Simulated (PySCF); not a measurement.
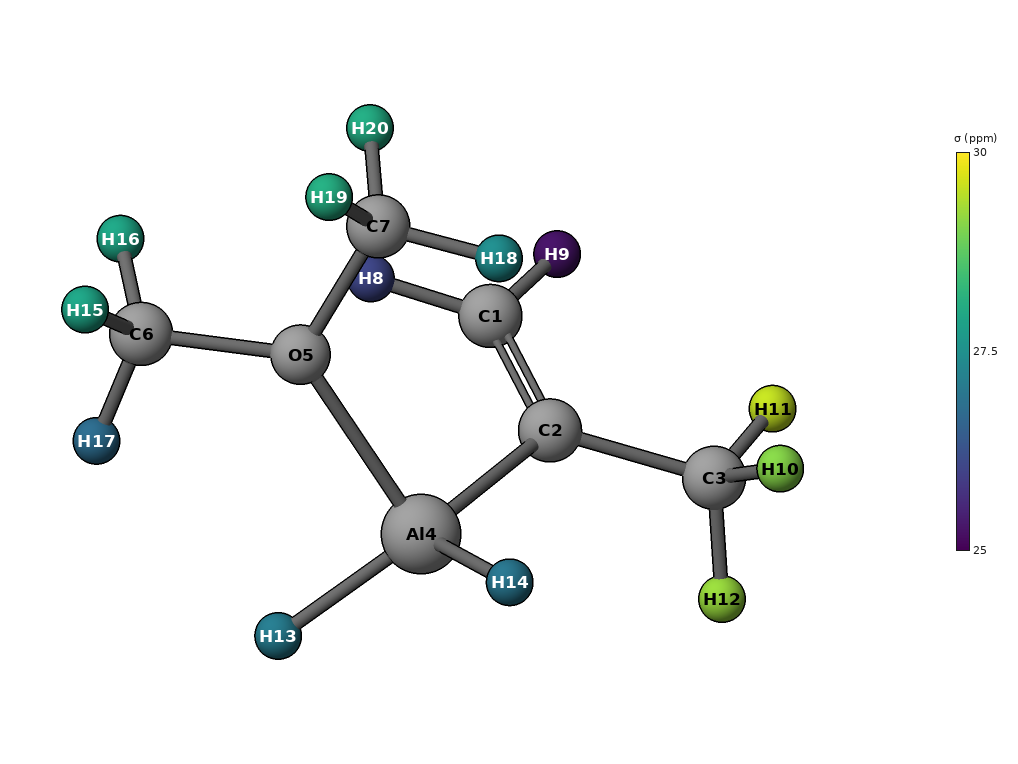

Atoms are coloured by their isotropic NMR shieldings (H only, the others grey). The geometry was computed by an optimisation with PBE0-D3(BJ)/def2-SVP. No frequency run is at hand to confirm it as a minimum. Level of theory: GIAO PBE0/pcSseg-1 NMR shielding, non-relativistic, gas phase (PySCF 2.14.0).

Which H atom is the most shielded (lowest chemical shift)?

H11 (29.54 ppm).

Which H atom is the least shielded (highest chemical shift)?

H9 (25.29 ppm).

How wide is the range of H shifts?

4.25 ppm.

List the isotropic NMR shieldings of the H atoms.

| atom | σ (ppm) |
| --- | --- |
| H8 | 26.06 |
| H9 | 25.29 |
| H10 | 29.09 |
| H11 | 29.54 |
| H12 | 29.22 |
| H13 | 27.08 |
| H14 | 26.96 |
| H15 | 27.92 |
| H16 | 27.93 |
| H17 | 26.76 |
| H18 | 27.43 |
| H19 | 28.10 |
| H20 | 28.05 |

Cost: the PBE0/pcSseg-1 NMR shielding run behind this (20 atoms in its input) took 29 s on one thread of Arm Neoverse V1, with a peak memory of 0.95 GiB. The host was shared with other jobs.
